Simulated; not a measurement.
Geometry relaxation, with input and output: CH5Al (part 1 of 2)

- system: CH5Al
- method: RKS PBE-D4/cc-pVDZ

The input holds or restrains some coordinates. It belongs to a series of runs on one base structure; here: pulled along the bonds that form and break, towards end B.

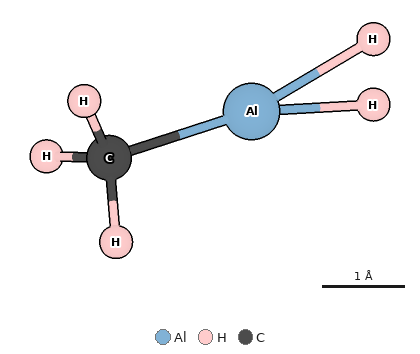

**Figure 1.** The starting structure (ball-and-stick view, seen at an oblique angle). Sticks mark near contacts.

## Summary

```csv
quantity,value
outcome,converged under the restraints of the input
total energy,−7708.0984 eV
mean-field energy,−7707.9933 eV
"largest force (length of the vector) at the end, held atoms and coordinates included",1.895 eV/Å
hardware,"1 thread of Arm Neoverse V1, 24 GiB of memory available, shared host"
wall time,24 s
peak memory,0.1 GiB
```

## Input file
```yaml
crystal:
  periodic: [false, false, false]
  atoms:
    - { symbol: Al, position_ang: [0.0, 0.0, 0.0] }
    - { symbol: H, position_ang: [1.2076, 0.0, 1.2804] }
    - { symbol: H, position_ang: [1.7126, 0.0, 0.4057] }
    - { symbol: C, position_ang: [-1.706, 0.0, -0.985] }
    - { symbol: H, position_ang: [-2.2662, -0.9305, -0.7558] }
    - { symbol: H, position_ang: [-2.3102, 0.8797, -0.6796] }
    - { symbol: H, position_ang: [-1.5043, 0.0508, -2.0753] }
basis:
  gaussian: { orbitals: cc-pVDZ }
hamiltonian:
  xc: pbe
  dispersion: d4
relax:
  f_tol: 0.15
  max_steps: 25
  restrain:
    - { distance: [1, 2], at: 0.66, k: 30.0 }
    - { distance: [0, 1], at: 2.76, k: 30.0 }
    - { distance: [0, 2], at: 2.76, k: 30.0 }
```

Run as:
```bash
dft run input.yaml --threads 1 --pin off --max-ram 2048MiB --backend cpu --events-out ev --progress --plain --runs-dir out
```

## The program's output
```
The last accepted step is kept in [file] (removed where the run ends without a failure and the disk answers)
Engine: dft, aarch64-unknown-linux-gnu
Functional definition: PBE
  parameter kappa = 0.804
  parameter beta = 0.06672455060314922
  exchange = pbe_x(kappa = kappa, mu = beta*pi^2/3)
  correlation = pbe_c(beta = beta)
723 factors; their error is unknown
mean field evaluation 1: about -7697.2363 eV, gradient 5.4e1 eV
mean field evaluation 2: about -7684.0839 eV, gradient 7.7e1 eV
mean field evaluation 4: about -7704.5375 eV, gradient 9.5e0 eV
mean field evaluation 8: about -7705.3315 eV, gradient 1.2e-1 eV
mean field evaluation 16: about -7705.3015 eV, gradient 4.0e-4 eV
mean field -7705.30145680 eV, -283.1646056964 hartree, gradient 1.4e-5 eV, S^2 0.000000; 1 other end points of the search recorded, 0 dependent functions left out
the calculation of the forces begins
reference -7705.30149496 eV, -283.1646070988 hartree; 12, 12 occupied and 45, 45 virtual orbitals, 723 factors
relax step   1: F+E_penalty+E_count = -7705.37758231 eV  Δ(F+E_penalty+E_count) = +0.000e0 eV  max|allowed force component| = 2.755e0 eV/Å  E_restraint = 31.83666593 eV  max|allowed force component, restraints' pulls added| = 4.771e1 eV/Å  Δτ_max = 0.0000 Å  (49 SCF iters, accepted)
  distance H 1 - H 2 = 1.0100 Å
  distance Al 0 - H 1 = 1.7600 Å
  distance Al 0 - H 2 = 1.7600 Å
these checks for a lower state are left out or cut short: starts, cluster_reference, orbital_swaps, neighbouring_geometries, increment
723 factors; their error is unknown
mean field evaluation 32: about -7704.0532 eV, gradient 1.4e-5 eV
mean field -7704.05322983 eV, -283.1187342015 hartree, gradient 1.4e-5 eV, S^2 0.000000; 0 other end points of the search recorded, 0 dependent functions left out
[... from here on the field's lines of each further geometry are left out, up to the last ...]
relax step   2: F+E_penalty+E_count = -7704.16533217 eV  Δ(F+E_penalty+E_count) = +1.212e0 eV  max|allowed force component| = 5.937e0 eV/Å  E_restraint = 16.89438217 eV  max|allowed force component, restraints' pulls added| = 3.002e1 eV/Å  Δτ_max = 0.1918 Å  (34 SCF iters, accepted)
relax step   3: F+E_penalty+E_count = -7705.59692845 eV  Δ(F+E_penalty+E_count) = -1.432e0 eV  max|allowed force component| = 5.820e0 eV/Å  E_restraint = 5.09353985 eV  max|allowed force component, restraints' pulls added| = 1.423e1 eV/Å  Δτ_max = 0.1999 Å  (40 SCF iters, accepted)
relax step   4: F+E_penalty+E_count = -7705.64068891 eV  Δ(F+E_penalty+E_count) = -4.376e-2 eV  max|allowed force component| = 7.825e0 eV/Å  E_restraint = 0.31556064 eV  max|allowed force component, restraints' pulls added| = 6.371e0 eV/Å  Δτ_max = 0.1980 Å  (25 SCF iters, accepted)
relax step   5: F+E_penalty+E_count = -7707.19414682 eV  Δ(F+E_penalty+E_count) = -1.553e0 eV  max|allowed force component| = 2.694e0 eV/Å  E_restraint = 0.06742360 eV  max|allowed force component, restraints' pulls added| = 2.802e0 eV/Å  Δτ_max = 0.1951 Å  (25 SCF iters, accepted)
relax step   6: F+E_penalty+E_count = -7707.69644469 eV  Δ(F+E_penalty+E_count) = -5.023e-1 eV  max|allowed force component| = 1.375e0 eV/Å  E_restraint = 0.08730193 eV  max|allowed force component, restraints' pulls added| = 1.430e0 eV/Å  Δτ_max = 0.1582 Å  (26 SCF iters, accepted)
relax step   7: F+E_penalty+E_count = -7707.72074039 eV  Δ(F+E_penalty+E_count) = -2.430e-2 eV  max|allowed force component| = 1.656e0 eV/Å  E_restraint = 0.06247161 eV  max|allowed force component, restraints' pulls added| = 3.174e-1 eV/Å  Δτ_max = 0.0933 Å  (25 SCF iters, accepted)
relax step   8: F+E_penalty+E_count = -7707.73249519 eV  Δ(F+E_penalty+E_count) = -1.175e-2 eV  max|allowed force component| = 1.711e0 eV/Å  E_restraint = 0.05996974 eV  max|allowed force component, restraints' pulls added| = 1.015e-1 eV/Å  Δτ_max = 0.1120 Å  (27 SCF iters, accepted)
relax step   9: F+E_penalty+E_count = -7707.77115886 eV  Δ(F+E_penalty+E_count) = -3.866e-2 eV  max|allowed force component| = 1.647e0 eV/Å  E_restraint = 0.09412726 eV  max|allowed force component, restraints' pulls added| = 1.120e0 eV/Å  Δτ_max = 0.1960 Å  (25 SCF iters, accepted)
relax step  10: F+E_penalty+E_count = -7707.80137930 eV  Δ(F+E_penalty+E_count) = -3.022e-2 eV  max|allowed force component| = 1.486e0 eV/Å  E_restraint = 0.07453507 eV  max|allowed force component, restraints' pulls added| = 4.672e-1 eV/Å  Δτ_max = 0.2000 Å  (25 SCF iters, accepted)
relax step  11: F+E_penalty+E_count = -7707.86359955 eV  Δ(F+E_penalty+E_count) = -6.222e-2 eV  max|allowed force component| = 1.281e0 eV/Å  E_restraint = 0.11878125 eV  max|allowed force component, restraints' pulls added| = 1.273e0 eV/Å  Δτ_max = 0.1949 Å  (26 SCF iters, accepted)
relax step  12: F+E_penalty+E_count = -7707.90572168 eV  Δ(F+E_penalty+E_count) = -4.212e-2 eV  max|allowed force component| = 1.430e0 eV/Å  E_restraint = 0.07409854 eV  max|allowed force component, restraints' pulls added| = 5.180e-1 eV/Å  Δτ_max = 0.2000 Å  (25 SCF iters, accepted)
relax step  13: F+E_penalty+E_count = -7707.96278267 eV  Δ(F+E_penalty+E_count) = -5.706e-2 eV  max|allowed force component| = 1.538e0 eV/Å  E_restraint = 0.06665659 eV  max|allowed force component, restraints' pulls added| = 4.045e-1 eV/Å  Δτ_max = 0.1991 Å  (25 SCF iters, accepted)
relax step  14: F+E_penalty+E_count = -7708.01707834 eV  Δ(F+E_penalty+E_count) = -5.430e-2 eV  max|allowed force component| = 1.633e0 eV/Å  E_restraint = 0.06563314 eV  max|allowed force component, restraints' pulls added| = 2.811e-1 eV/Å  Δτ_max = 0.1990 Å  (27 SCF iters, accepted)
relax step  15: F+E_penalty+E_count = -7708.06014129 eV  Δ(F+E_penalty+E_count) = -4.306e-2 eV  max|allowed force component| = 1.727e0 eV/Å  E_restraint = 0.06404813 eV  max|allowed force component, restraints' pulls added| = 2.072e-1 eV/Å  Δτ_max = 0.1990 Å  (26 SCF iters, accepted)
relax step  16: F+E_penalty+E_count = -7708.08777301 eV  Δ(F+E_penalty+E_count) = -2.763e-2 eV  max|allowed force component| = 1.838e0 eV/Å  E_restraint = 0.06069934 eV  max|allowed force component, restraints' pulls added| = 6.622e-2 eV/Å  Δτ_max = 0.1992 Å  (26 SCF iters, accepted)
relax step  17: F+E_penalty+E_count = -7708.10537312 eV  Δ(F+E_penalty+E_count) = -1.760e-2 eV  max|allowed force component| = 1.636e0 eV/Å  E_restraint = 0.08967964 eV  max|allowed force component, restraints' pulls added| = 1.510e0 eV/Å  Δτ_max = 0.1970 Å  (28 SCF iters, rejected (line search))
relax step  18: F+E_penalty+E_count = -7708.09153915 eV  Δ(F+E_penalty+E_count) = -3.766e-3 eV  max|allowed force component| = 1.946e0 eV/Å  E_restraint = 0.05830154 eV  max|allowed force component, restraints' pulls added| = 5.135e-1 eV/Å  Δτ_max = 0.0967 Å  (25 SCF iters, accepted)
relax step  19: F+E_penalty+E_count = -7708.09912329 eV  Δ(F+E_penalty+E_count) = -7.584e-3 eV  max|allowed force component| = 1.844e0 eV/Å  E_restraint = 0.06135725 eV  max|allowed force component, restraints' pulls added| = 1.712e-1 eV/Å  Δτ_max = 0.0970 Å  (26 SCF iters, accepted)
the calculation of the forces begins
reference -7707.99333677 eV, -283.2635304607 hartree; 12, 12 occupied and 45, 45 virtual orbitals, 723 factors
relax step  20: F+E_penalty+E_count = -7708.09841827 eV  Δ(F+E_penalty+E_count) = +7.050e-4 eV  max|allowed force component| = 1.864e0 eV/Å  E_restraint = 0.06001167 eV  max|allowed force component, restraints' pulls added| = 1.283e-2 eV/Å  Δτ_max = 0.0110 Å  (25 SCF iters, accepted)
  distance H 1 - H 2 = 0.7232 Å
  distance Al 0 - H 1 = 2.7612 Å
  distance Al 0 - H 2 = 2.7604 Å
```

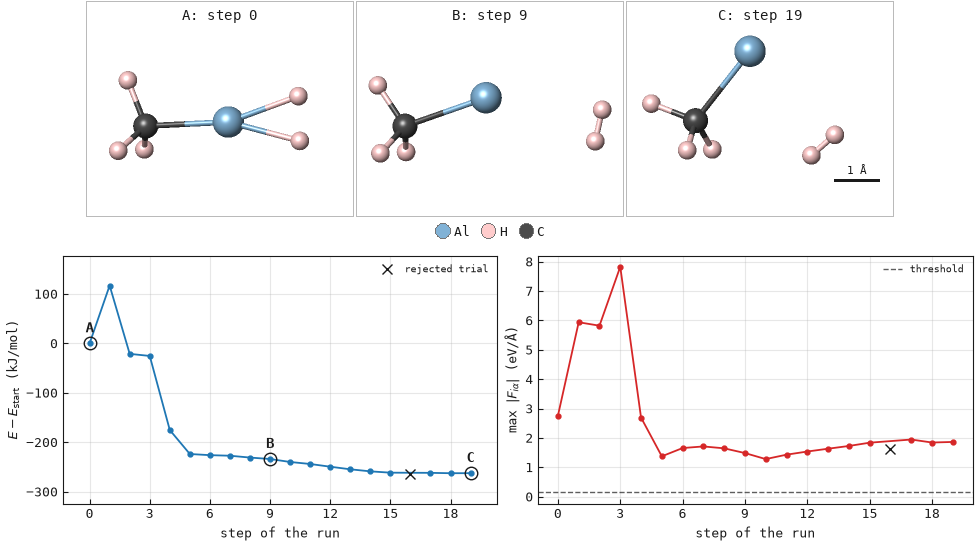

**Figure 2.** Frames of the restrained relaxation (ball-and-stick view, seen at a tilt) above the curves, on which the letters mark them (the first geometry is step 0 here and step 1 in the log).

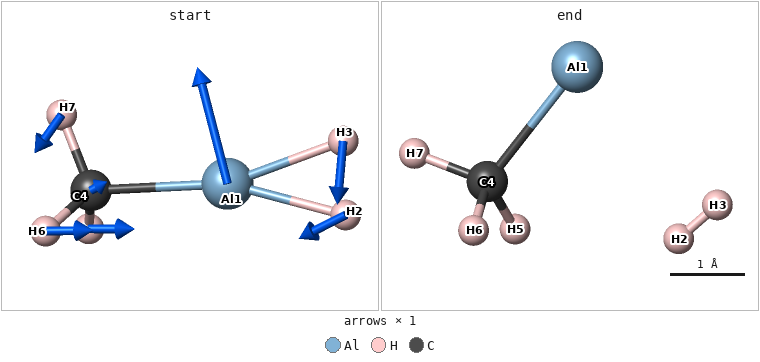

**Figure 3.** Before (left) and after (right) the restrained relaxation, at one scale (ball-and-stick view, seen at a tilt). The blue arrows give the displacements, at true length. Over 19 geometry steps the energy falls by 262.5 kJ/mol. Largest force component: 2.8 eV/Å at the start, 1.9 eV/Å at the end. The line search rejected the trial step at point 16 (counted from 0) and went back. The largest move after the best rigid fit is that of Al1, 1.65 Å. Largest moves by element: Al 1.65 Å, H 0.87 Å, C 0.26 Å. Distances before and after: Al1–H2 1.760 → 2.761 Å, H2–H3 1.010 → 0.723 Å, Al1–C4 1.970 → 2.030 Å, C4–H7 1.110 → 1.115 Å. New bonds form: H2–H3 (1.01 → 0.72 Å). Bonds break: Al1–H2 (1.76 → 2.76 Å), Al1–H3 (1.76 → 2.76 Å). Among the angles that change: Al1–C4–H6 109.5° → 113.6°, Al1–C4–H5 109.5° → 113.2°, H5–C4–H6 109.4° → 106.9°. (Atoms are counted from 1 in the order of the input.)

```
723 factors; their error is unknown
mean field -7707.99330509 eV, -283.2635292965 hartree, gradient 2.4e-5 eV, S^2 0.000000; 1 other end points of the search recorded, 0 dependent functions left out
the calculation of the forces begins
reference -7707.99333677 eV, -283.2635304606 hartree; 12, 12 occupied and 45, 45 virtual orbitals, 723 factors
Total energy: -7708.09844995 eV, -283.2673932989 hartree
Atom 0 at     0.428689     0.039609    -1.634947 Å, force     0.000116     0.002776    -0.055768 eV/Å
Atom 1 at     0.537936    -0.021093     1.123397 Å, force    -1.858120    -0.027211     0.372227 eV/Å
Atom 2 at     1.250467    -0.011149     0.999800 Å, force     1.863734     0.025440    -0.316780 eV/Å
Atom 3 at    -1.471053     0.004266    -0.920565 Å, force    -0.008222    -0.001629     0.003266 eV/Å
Atom 4 at    -1.704113    -0.915721    -0.335617 Å, force     0.000421    -0.003071     0.001338 eV/Å
Atom 5 at    -1.718440     0.874131    -0.268906 Å, force     0.001935     0.003795    -0.000138 eV/Å
Atom 6 at    -2.189986     0.029957    -1.772763 Å, force     0.000135    -0.000101    -0.004145 eV/Å
Dipole moment:    -0.136983    -0.004852     0.160294 e Å
```
